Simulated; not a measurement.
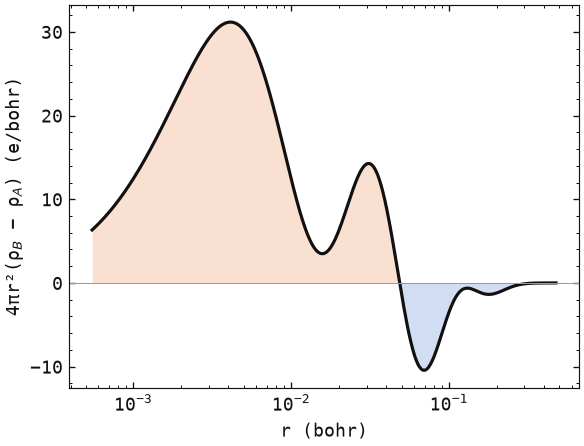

The uranium ion U⁸¹⁺ in [Ne] 3s1 was computed with two values of the speed of light (atomic units): c = 137.036; c = 205.554. All numbers are computed, not measured: Dirac Kohn-Sham, PBE, spin-unpolarised, spherical densities, point nucleus (the in-house radial solver).

The plot shows the radial density of run B less that of run A; on the logarithmic r axis, areas aren't charges.

**Which run is A and which is B? Where does the charge move?**

A is c = 205.554; B is c = 137.036. B holds 0.55 electrons more than A where the difference is positive (most at r = 0.0041 bohr) and 0.55 electrons fewer where it is negative (most at r = 0.069 bohr), with no net change.

Cost: two timed runs behind this took 0.04 s of wall time each, on one thread (processor not recorded).
